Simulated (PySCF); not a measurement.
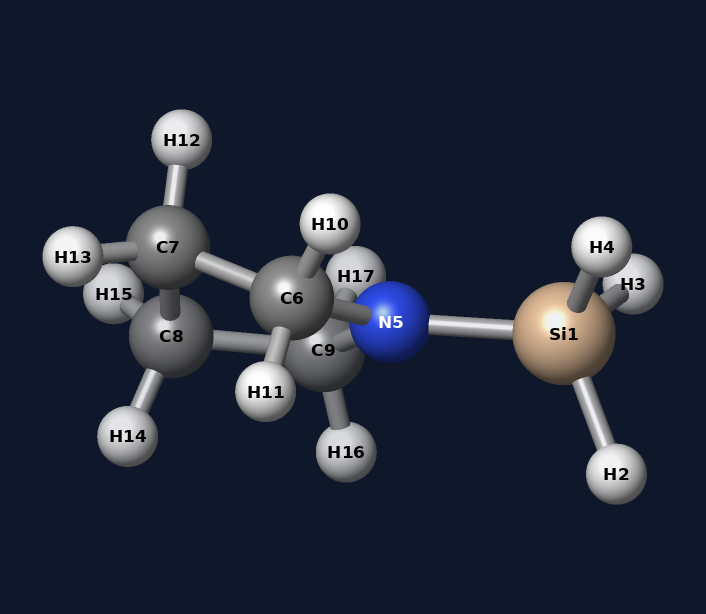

The geometry was computed by an optimisation with PBE0-D3(BJ)/def2-SVP. No frequency run is at hand to confirm it as a minimum. Method: B3LYP/pcJ-1 indirect spin-spin coupling, non-relativistic, gas phase (PySCF 2.14.0). Isotopes: 13C, 1H, 15N, 29Si.

Give the spin–spin coupling constants of these pairs, with the number of bonds between them: Si1/H3, Si1/N5, Si1/H4, Si1/C9, H3/N5, N5/H11, N5/C8, Si1/H10, N5/H13.

| pair | bonds apart | J (Hz) |
| --- | --- | --- |
| Si1, H3 | 1 | −221.0 |
| Si1, N5 | 1 | 20.9 |
| Si1, H4 | 1 | −221.0 |
| Si1, C9 | 2 | −5.1 |
| H3, N5 | 2 | −6.0 |
| N5, H11 | 2 | −0.8 |
| N5, C8 | 2 | −1.2 |
| Si1, H10 | 3 | −1.9 |
| N5, H13 | 3 | −5.8 |

Run time: the B3LYP/pcJ-1 indirect spin-spin coupling run behind this (17 atoms in its input) took 2.1 min of wall time on one thread of AMD EPYC, with a peak memory of 1.1 GiB. The host was shared, so the time is rough.
